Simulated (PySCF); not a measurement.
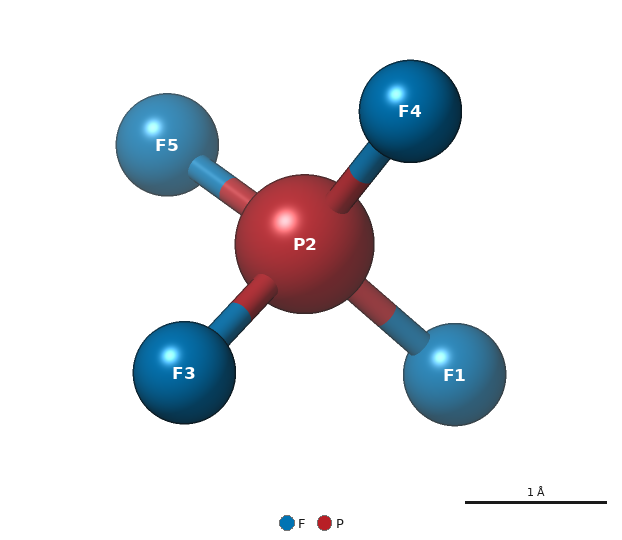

Orthographic view. Distant atoms are faded towards the background colour. Charge +1, singlet. Geometry: a frame of a GFN2-xTB molecular-dynamics simulation, not a minimum.

Give the geometry as a Z-matrix, atoms in numerical order, with these reference atoms: 2 to 1; 3 to 2, 1; 4 to 2, 3, 1; 5 to 2, 3, 1.

```
F  
P    1   1.536
F    2   1.533   1   104.7
F    2   1.567   3   105.0   1  -111.7
F    2   1.545   3   106.4   1   125.7
```

Cost: the PBE0/pcSseg-1 NMR shielding run behind this (5 atoms in its input) took 9.5 s (wall time) on one thread (processor not recorded).
